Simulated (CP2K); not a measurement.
Consider pyrrolidine at its PBE geometry (Å).

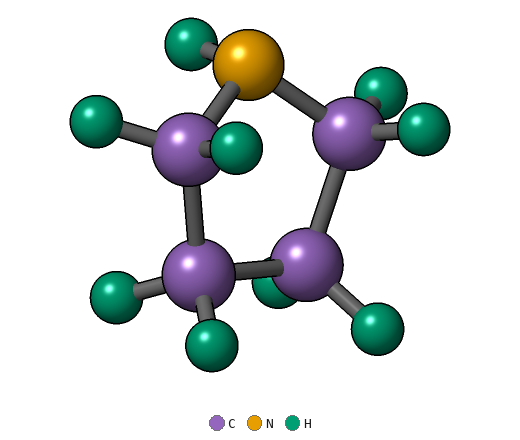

The molecule (carbon purple, nitrogen orange, hydrogen teal).

```xyz
14

C    -0.2239   -1.1599    0.1285
C     1.1225   -0.3856    0.0786
C     0.7046    1.1091    0.0381
N    -0.6861    1.1592   -0.4512
C    -1.3085   -0.0497    0.1192
H    -0.3320   -1.8127   -0.7482
H    -0.3032   -1.8007    1.0168
H     1.6928   -0.6521   -0.8216
H     1.7635   -0.6073    0.9422
H     0.7238    1.5354    1.0539
H     1.3555    1.7304   -0.5903
H    -0.6768    1.0716   -1.4710
H    -2.2101   -0.3207   -0.4447
H    -1.6221    0.1830    1.1497
```

Method: CP2K XAS_TDP, all-electron GAPW, PBEh(45%), aug-cc-pVDZ, TDA, GW2X-corrected core level, no relativity.

Question: Predict the bright core excitations at the N K edge.

Leading lines: N4 402.73 eV. The leading line of an atom is its first one with 35 % of the strongest within 2.5 eV of its lowest line over the strength cut. Core ionisation energies at this level: N4 405.06 eV.

The first six lines of each atom with a strength over 0.0015:

| atom | energy (eV) | states | strength, one atom | above the computed threshold |
| --- | --- | --- | --- | --- |
| N4 (bonded to 2 C and H) | 402.73 | 1 | 0.0127 |  |
|  | 404.16 | 1 | 0.0042 |  |
|  | 404.26 | 1 | 0.0029 |  |
|  | 404.57 | 1 | 0.0040 |  |
|  | 404.93 | 1 | 0.0067 |  |
|  | 405.07 | 2 | 0.0048 | yes |

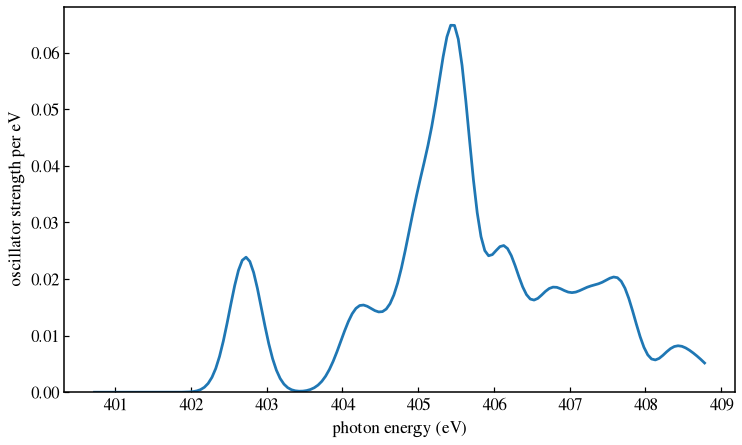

All atoms added, broadened by 0.5 eV.

Lines are vertical, at one geometry, with no vibrational structure. GW2X ionisation energies and lines can be off by 1 to 2 eV either way, and a good line position may hide errors that cancel. These values hold no scalar relativity, about 0.2 eV for N 1s. Rydberg lines, and the discretised continuum above threshold, depend on the basis and the box.

Cost of the run (CP2K, core-level spectrum, PBEh(45%), all-electron, C4H9N, 14 atoms, basis aug-cc-pVDZ): 26 s of wall time on 2 threads of Arm Neoverse V1, shared host.

[Banner, clock and machine lines of the logs are left out without a mark of their own.]

[Logs are printed without paths, hosts, clocks, repeated set-up lines and the standing remarks that a program may print on its own settings, such as how far it seeks lower states.]

[Hosts, paths, dates, database ids (printed as entryN), source tags and the programs' standing remarks are cut or masked in the printed files.]
